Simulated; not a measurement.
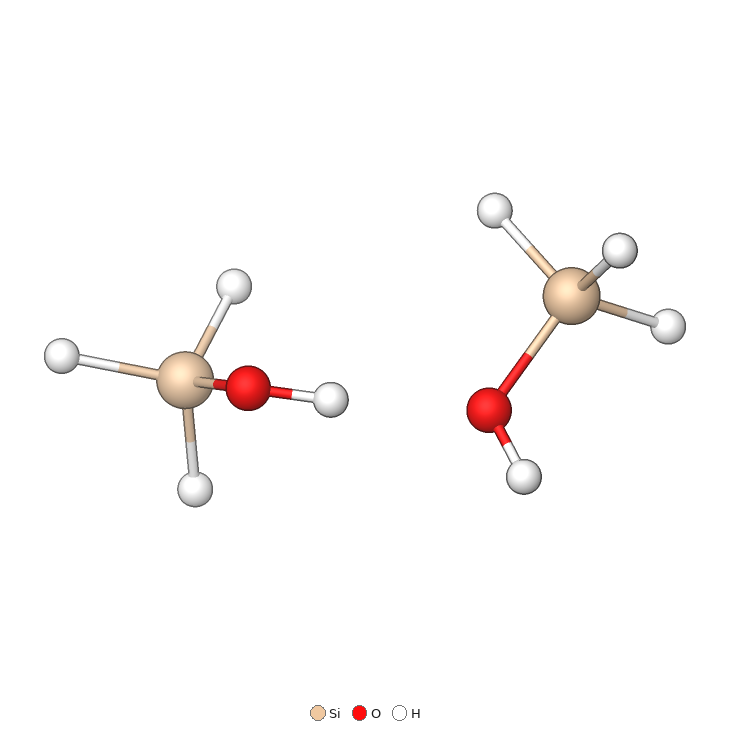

The picture shows a molecular structure as a ball-and-stick model.

The geometry was computed by an optimisation with PBE0-D4/def2-TZVP.

Description:

The species is H8O2Si2. Judged by distances it falls into 2 fragments: H4OSi, H4OSi. This geometry has C1 symmetry. Coordination: 2 Si tetrahedral; 2 O bent.

Cost: the PBE0-D4/def2-TZVP run behind this (12 atoms in its input) took 71 s of wall time on 4 threads of Arm Neoverse V2. The host was shared with other jobs. The program was a development build.
